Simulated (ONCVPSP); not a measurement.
# Sb, ONCV: a sweep of the rcfact

One potential is built and tested. Then the rcfact is changed, to learn what it costs or gains.

The numbers are computed with ONCVPSP 4.0.1 (LDA (Perdew-Wang 92), scalar-relativistic, spin-unpolarised reference atom).

7 further runs of the same task are left out: 7 set aside as unsound or not needed.

**1. The design**

The settings as typed:

```
element                 : antimony (Sb, Z = 51)
type                    : optimised norm-conserving Vanderbilt (ONCV)
frozen core             : [Ar] 3d10
valence charge          : 23
reference configuration : 4s2 4p6 4d10 5s2 5p2.75 (charge +0.25)
partial waves           : 4s+5s: rc 1.10 bohr, ncon 3, nbas 8, qcut 10.7 1/bohr, 2 projectors; 4p+5p: rc 1.55 bohr, ncon 4, nbas 7, qcut 10.4 1/bohr, 2 projectors; 4d: rc 1.10 bohr, ncon 4, nbas 9, qcut 17 1/bohr, local
local potential         : the d channel
core correction         : Teter function, fcfact 3, rcfact 1.55
```

**2. Generation of the first potential**

The input, Sb.dat:

```
# ATOM AND REFERENCE CONFIGURATION
# atsym  z   nc   nv     iexc    psfile
  Sb 51.00    6    5  -001012      upf
#
#   n    l    f
    1    0    2.00
    2    0    2.00
    2    1    6.00
    3    0    2.00
    3    1    6.00
    3    2   10.00
    4    0    2.00
    4    1    6.00
    4    2   10.00
    5    0    2.00
    5    1    2.75
#
# PSEUDOPOTENTIAL AND OPTIMIZATION
# lmax
    2
#
#   l,   rc,      ep,       ncon, nbas, qcut
    0    1.10    0.00    3    8   10.70
    1    1.55    0.00    4    7   10.40
    2    1.10    0.00    4    9   17.00
#
# LOCAL POTENTIAL
# lloc, lpopt,  rc(5),   dvloc0
    2    5    1.10    0.00
#
# VANDERBILT-KLEINMAN-BYLANDER PROJECTORs
# l, nproj, debl
    0    2    1.20
    1    2    1.40
    2    0    0.60
#
# MODEL CORE CHARGE
# icmod, fcfact, rcfact
    3    3.00    1.55
#
# LOG DERIVATIVE ANALYSIS
# epsh1, epsh2, depsh
   -7.00    5.00    0.04
#
# OUTPUT GRID
# rlmax, drl
    6.00    0.01
#
# TEST CONFIGURATIONS
# ncnf
    4
# nvcnf
#   n    l    f
    5
    4    0    2.00
    4    1    6.00
    4    2   10.00
    5    0    2.00
    5    1    3.00
#
    5
    4    0    2.00
    4    1    6.00
    4    2   10.00
    5    0    2.00
    5    1    2.00
#
    5
    4    0    2.00
    4    1    6.00
    4    2   10.00
    5    0    2.00
    5    1    1.00
#
    5
    4    0    2.00
    4    1    6.00
    4    2   10.00
    5    0    2.00
    5    1    0.00
#
```

The run is started by

```console
$ oncvpsp.x < Sb.dat > Sb.out
```

The output, Sb.out (without the consistency checks and plot data):

```text
ONCVPSP  (Optimized Norm-Conservinng Vanderbilt PSeudopotential)
scalar-relativistic version 4.0.1

#   n    l    f        energy (Ha)
    1    0    2.00    -1.1125054E+03
    2    0    2.00    -1.6938705E+02
    2    1    6.00    -1.5216438E+02
    3    0    2.00    -3.3248217E+01
    3    1    6.00    -2.7633597E+01
    3    2   10.00    -1.9040256E+01
    4    0    2.00    -5.5302409E+00
    4    1    6.00    -3.8070687E+00
    4    2   10.00    -1.3061729E+00
    5    0    2.00    -5.4891268E-01
    5    1    2.75    -2.4595682E-01

Reference configufation results
  iterations    25
  all-electron total energy (Ha)   -6.47591401D+03

Begin loop to  construct optimized pseudo wave functions
and semi-local pseudopoentials for all angular momenta

Calculating optimized projector #   1

 for l=   0

    Fraction of norm inside rc  0.875907
    Optimizing pswf for qcut=  10.69 a_B^-1,  ecut=  57.12 Ha
    Residual kinetic energy error=  9.47D-06 Ha

    Energy error per electron        Cutoff
         Ha          eV             Ha
         0.01000     0.27211       36.54
         0.00100     0.02721       44.40
         0.00010     0.00272       50.67
         0.00001     0.00027       58.50

Calculating optimized projector #   2

 for l=   0

    Fraction of norm inside rc  0.054272
    Optimizing pswf for qcut=  10.69 a_B^-1,  ecut=  57.12 Ha
    Residual kinetic energy error=  5.49D-06 Ha

    Energy error per electron        Cutoff
         Ha          eV             Ha
         0.01000     0.27211       31.56
         0.00100     0.02721       41.61
         0.00010     0.00272       49.24
         0.00001     0.00027       55.44

Calculating optimized projector #   1

 for l=   1

    Fraction of norm inside rc  0.975549
    Optimizing pswf for qcut=  10.41 a_B^-1,  ecut=  54.13 Ha
    Residual kinetic energy error=  3.50D-08 Ha

    Energy error per electron        Cutoff
         Ha          eV             Ha
         0.01000     0.27211       22.05
         0.00100     0.02721       28.35
         0.00010     0.00272       33.69
         0.00001     0.00027       38.72

Calculating optimized projector #   2

 for l=   1

    Fraction of norm inside rc  0.077649
    Optimizing pswf for qcut=  10.41 a_B^-1,  ecut=  54.13 Ha
    Residual kinetic energy error=  2.67D-08 Ha

    Energy error per electron        Cutoff
         Ha          eV             Ha
         0.01000     0.27211       16.26
         0.00100     0.02721       21.98
         0.00010     0.00272       26.73
         0.00001     0.00027       30.69

Calculating optimized projector #   1

 for l=   2

    Fraction of norm inside rc  0.626175
    Optimizing pswf for qcut=  17.00 a_B^-1,  ecut= 144.55 Ha
    Residual kinetic energy error=  5.60D-09 Ha

    Energy error per electron        Cutoff
         Ha          eV             Ha
         0.01000     0.27211       41.42
         0.00100     0.02721       55.10
         0.00010     0.00272       69.95
         0.00001     0.00027       87.04

Construct Vanderbilt / Kleinmman-Bylander projectors

B matrix Hermiticity error, ll=   0
   1   2    1.0961E-03

  Orthonormal projector coefficients  2.0346E+01  1.7582E+00

B matrix Hermiticity error, ll=   1
   1   2    5.1160E-04

  Orthonormal projector coefficients  7.3614E+00  1.1799E+00

Model core correction analysis
  based on d2Exc/dn_idn_j

d2excae - all-electron derivatives

   -3.312816D-02   -3.071562D-02   -2.417037D-02   -3.067890D-03
   -1.675522D-03
   -3.071569D-02   -2.931783D-02   -2.422515D-02   -3.688077D-03
   -1.895098D-03
   -2.417049D-02   -2.422521D-02   -2.271578D-02   -6.870557D-03
   -3.586182D-03
   -3.067892D-03   -3.688033D-03   -6.870275D-03   -2.291375D-02
   -1.930081D-02
   -1.675538D-03   -1.895098D-03   -3.586077D-03   -1.930032D-02
   -2.116524D-02

d2excps - pseudofunction derivatives with no core correction

   -3.978359D-02   -3.685134D-02   -2.807294D-02   -3.853084D-03
   -2.119842D-03
   -3.685146D-02   -3.466526D-02   -2.733793D-02   -4.501050D-03
   -2.343056D-03
   -2.807317D-02   -2.733805D-02   -2.516673D-02   -7.254124D-03
   -3.788148D-03
   -3.853124D-03   -4.501037D-03   -7.253846D-03   -2.300752D-02
   -1.935996D-02
   -2.119880D-03   -2.343074D-03   -3.788046D-03   -1.935947D-02
   -2.119969D-02

rms 2nd derivative error    2.882886E-03

rmatch, rhocmatch    0.5182   51.1852

Teter function model core charge with specified parameters

d2excps - pseudofunction derivatives with core correction

   -3.235619D-02   -3.008194D-02   -2.431552D-02   -3.090975D-03
   -1.651220D-03
   -3.008199D-02   -2.845660D-02   -2.394831D-02   -3.797482D-03
   -1.909044D-03
   -2.431559D-02   -2.394833D-02   -2.310027D-02   -6.901674D-03
   -3.570546D-03
   -3.090969D-03   -3.797434D-03   -6.901390D-03   -2.292003D-02
   -1.930681D-02
   -1.651229D-03   -1.909040D-03   -3.570439D-03   -1.930633D-02
   -2.116715D-02

rms 2nd derivative error    3.170598E-04

Pseudoatom total energy -241.527531

Diagnostic tests using Vanderbilt-Kleinman-Bylander pseudopotentials
  1 or more projectors used as specified by nproj input data

   l    rcore       rmatch      e in        delta e   norm test  slope test

   0   1.1012207   1.1346561  -5.5302409   0.0000421   1.0002951   1.0003143
   0   1.1012207   1.1346561  -0.5489127   0.0000309   1.0001300   1.0001077

   1   1.5579633   1.6052665  -3.8070687   0.0000070   1.0002581   1.0002451
   1   1.5579633   1.6052665  -0.2459568   0.0000078   1.0000487   1.0000354

   2   1.1012207   1.1346561  -1.3061729  -0.0000168   0.9999994   1.0000293

 Testing for bound ghosts
   n   l    E NL Schr. Eq   E Basis Diag.   E Cutoff

   1   0       -5.530199       -5.530240    217.37
   2   0       -0.548882       -0.389506    217.37

   2   1       -3.807062       -3.807061     92.80
   3   1       -0.245949       -0.192275     92.80

 Testing for highly-localized positive-energy ghosts
       l    <radius>/rc     E Basis Diag.   E Cutoff

Test configuration 0

   n   l     f        eae           eps        diff
   1   0  2.0000-1112.50541816
   2   0  2.0000 -169.38704870
   2   1  6.0000 -152.16437997
   3   0  2.0000  -33.24821666
   3   1  6.0000  -27.63359704
   3   2 10.0000  -19.04025642
   4   0  2.0000   -5.53024091   -5.53019885    4.21D-05
   4   1  6.0000   -3.80706872   -3.80706176    6.97D-06
   4   2 10.0000   -1.30617289   -1.30618971   -1.68D-05
   5   0  2.0000   -0.54891268   -0.54888177    3.09D-05
   5   1  2.7500   -0.24595682   -0.24594900    7.81D-06

    Total energies and differences
      AE_ref= -6.47591401D+03  AE_tst= -6.47591401D+03  dif=  0.00D+00
      PS_ref= -2.41527531D+02  PS_tst= -2.41527531D+02  dif=  6.25D-13
      PSP excitation error= -6.25D-13

Test configuration 1

   n   l     f        eae           eps        diff
   1   0  2.0000-1112.43179890
   2   0  2.0000 -169.31370645
   2   1  6.0000 -152.09100137
   3   0  2.0000  -33.17495119
   3   1  6.0000  -27.56032824
   3   2 10.0000  -18.96699558
   4   0  2.0000   -5.45710855   -5.45704806    6.05D-05
   4   1  6.0000   -3.73395521   -3.73392979    2.54D-05
   4   2 10.0000   -1.23324501   -1.23326188   -1.69D-05
   5   0  2.0000   -0.48087633   -0.48084619    3.01D-05
   5   1  3.0000   -0.18347678   -0.18346956    7.22D-06

    Total energies and differences
      AE_ref= -6.47591401D+03  AE_tst= -6.47596762D+03  dif= -5.36D-02
      PS_ref= -2.41527531D+02  PS_tst= -2.41581145D+02  dif= -5.36D-02
      PSP excitation error=  1.11D-05

Test configuration 2

   n   l     f        eae           eps        diff
   1   0  2.0000-1112.75006273
   2   0  2.0000 -169.63032080
   2   1  6.0000 -152.40782430
   3   0  2.0000  -33.49107199
   3   1  6.0000  -27.87646736
   3   2 10.0000  -19.28309471
   4   0  2.0000   -5.77227502   -5.77232228   -4.73D-05
   4   1  6.0000   -4.04897430   -4.04906083   -8.65D-05
   4   2 10.0000   -1.54711822   -1.54713489   -1.67D-05
   5   0  2.0000   -0.77002184   -0.76999165    3.02D-05
   5   1  2.0000   -0.44936726   -0.44936088    6.38D-06

    Total energies and differences
      AE_ref= -6.47591401D+03  AE_tst= -6.47565470D+03  dif=  2.59D-01
      PS_ref= -2.41527531D+02  PS_tst= -2.41268165D+02  dif=  2.59D-01
      PSP excitation error= -5.88D-05

Test configuration 3

   n   l     f        eae           eps        diff
   1   0  2.0000-1113.12290491
   2   0  2.0000 -169.99993192
   2   1  6.0000 -152.77782664
   3   0  2.0000  -33.85961263
   3   1  6.0000  -28.24504062
   3   2 10.0000  -19.65160944
   4   0  2.0000   -6.13853190   -6.13878932   -2.57D-04
   4   1  6.0000   -4.41485119   -4.41516652   -3.15D-04
   4   2 10.0000   -1.91065275   -1.91067271   -2.00D-05
   5   0  2.0000   -1.09574510   -1.09572877    1.63D-05
   5   1  1.0000   -0.74994719   -0.74995670   -9.51D-06

    Total energies and differences
      AE_ref= -6.47591401D+03  AE_tst= -6.47505763D+03  dif=  8.56D-01
      PS_ref= -2.41527531D+02  PS_tst= -2.40670935D+02  dif=  8.57D-01
      PSP excitation error= -2.10D-04

Test configuration 4

   n   l     f        eae           eps        diff
   1   0  2.0000-1113.54072739
   2   0  2.0000 -170.41273884
   2   1  6.0000 -153.19123021
   3   0  2.0000  -34.27065028
   3   1  6.0000  -28.65612703
   3   2 10.0000  -20.06262351
   4   0  2.0000   -6.54566880   -6.54626111   -5.92D-04
   4   1  6.0000   -4.82131458   -4.82200234   -6.88D-04
   4   2 10.0000   -2.31340346   -2.31343982   -3.64D-05
   5   0  2.0000   -1.44775039   -1.44777422   -2.38D-05

    Total energies and differences
      AE_ref= -6.47591401D+03  AE_tst= -6.47414698D+03  dif=  1.77D+00
      PS_ref= -2.41527531D+02  PS_tst= -2.39760030D+02  dif=  1.77D+00
      PSP excitation error= -4.72D-04
```

Wall time 3.9 s (1 thread, shared host).

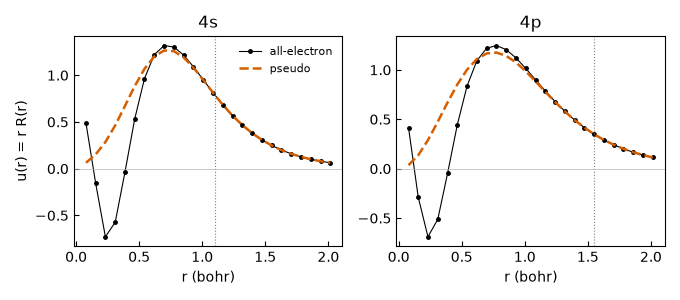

All-electron and pseudo partial waves (4s, 4p), with the matching radii dotted. The curves join 26 sampled radii, too few to resolve the innermost nodes.

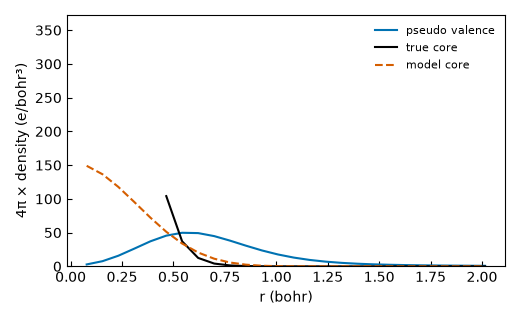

Valence density, true core and model core. The true core is left out near the nucleus, where the program caps it.

**3. Transferability, from the output's test configurations**

Energies count from the reference configuration 4s2 4p6 4d10 5s2 5p2.75; the error is all-electron less pseudo.

| valence configuration | charge | ΔE all-electron (eV) | error AE − PS (meV) |
| --- | --- | --- | --- |
| 4s2 4p6 4d10 5s2 5p3 | 0 | -1.459 | +0.3 |
| 4s2 4p6 4d10 5s2 5p2 | +1 | 7.056 | -1.6 |
| 4s2 4p6 4d10 5s2 5p1 | +2 | 23.303 | -5.7 |
| 4s2 4p6 4d10 5s2 5p0 | +3 | 48.083 | -13 |

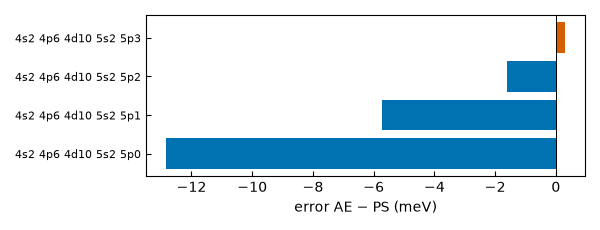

Error of the potential in each test configuration.

**4. Scattering by logarithmic derivatives**

Taken from the files of the generation run. The phase is arctan(r·R′/R) of the radial function R, unwrapped, with energies in Ha. A pole is an energy at which the radial function vanishes at the test radius. The pseudo phase is shifted by a multiple of π to meet the all-electron one at the reference energy. Levels narrower than the energy grid can be missing from the poles. The last column is the largest difference on the grid between −0.5 and +0.5 Ha.

```tsv
channel	radius (bohr)	reference (Ha)	poles AE	poles PS	window around the reference with phases within 0.05 rad (Ha)	largest difference near zero (rad)
s	1.11	-0.55	-3.56	-3.56	the whole range	0.000
p	1.58	-0.25	-3.54	-3.54	the whole range	0.000
d	1.11	-1.31	1.94	1.90	the whole range	0.001
```

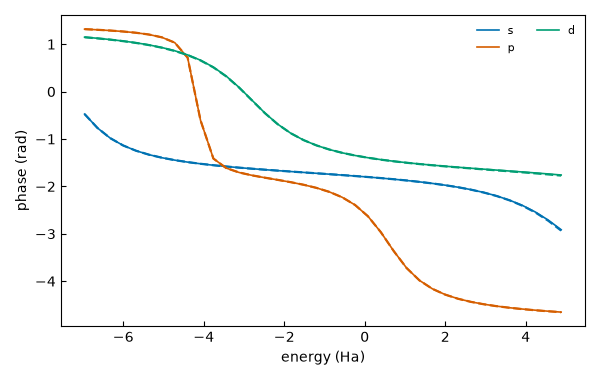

All-electron (solid) and pseudo (dashed) phases against energy.

**5. Convergence and ghost test**

From the same output: the cutoffs (Ha) at which the residual kinetic energy of the hardest occupied pseudo-wave falls to 1 and 0.1 mHa per electron are 55 Ha and 70 Ha.

The program's own ghost test: no bound ghost flagged; no localised positive-energy state flagged.

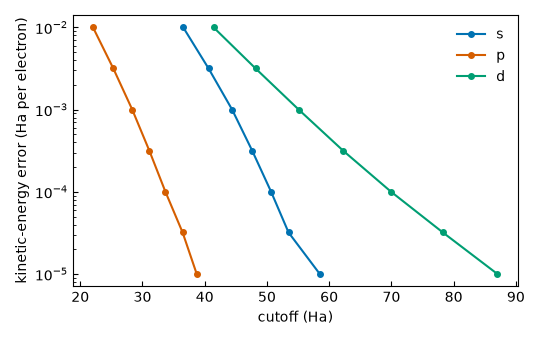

Convergence profile of the first projector's wave in each channel.

(Continued in part 2 of 2.)
